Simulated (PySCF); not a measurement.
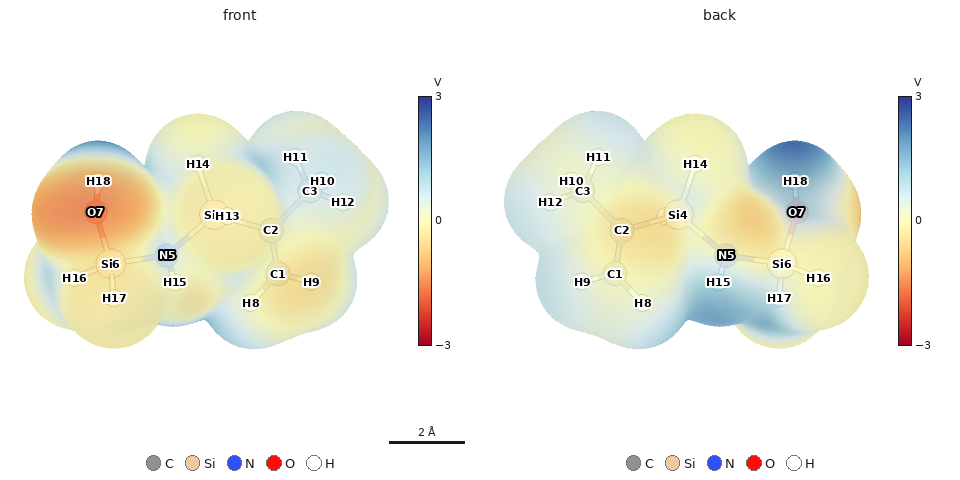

The picture shows: C3H11NOSi2 (SMILES C=C(C)[SiH2]N[SiH2]O). The electrostatic potential painted on the density surface at 0.002 e/bohr³, seen from the front and from behind; red is negative and blue positive.

Geometry: GFN2-xTB.

The calculation used PBE0/pcSseg-1, SCF density, gas phase, non-relativistic in PySCF 2.14.0.

The calculation's input:

```
{"job": {"kind": "nmr", "xc": "PBE0", "basis": "pcSseg-1"}, "charge": 0, "multiplicity": 1}
C     -1.758877    -1.163885    -0.970267
C     -1.619521    -0.227805    -0.042857
C     -2.809912     0.309103     0.689328
Si     0.025928     0.562982     0.433802
N      1.325451    -0.419655    -0.136092
Si     3.011127    -0.022974    -0.200499
O      3.353198     1.063679     0.950425
H     -0.919381    -1.559498    -1.518254
H     -2.721954    -1.580703    -1.229508
H     -2.874705     1.387595     0.553159
H     -2.706595     0.122257     1.757223
H     -3.735661    -0.146466     0.341588
H      0.092345     1.925326    -0.113209
H      0.120448     0.639482     1.904919
H      1.064297    -1.240969    -0.653333
H      3.719583    -1.289402    -0.003503
H      3.402284     0.695383    -1.406290
H      3.023187     0.951868     1.837431
```

Command:

```sh
OMP_NUM_THREADS=1 python probes_run.py task.json out
```

Which sites attract a positive test charge, and which a negative one?

Answer. A positive charge is drawn to the negative regions and a negative charge to the positive ones. The most negative region (about −1.5 V) lies over O7, the most positive (about +2.3 V) over H18. O7 is a likely acceptor of a hydrogen bond.

Cost: the PBE0/pcSseg-1 NMR shielding run behind this (18 atoms in its input) needed 63 s of wall time on one thread of Arm Neoverse N1, with a peak memory of 0.77 GiB. The host was shared with other jobs.
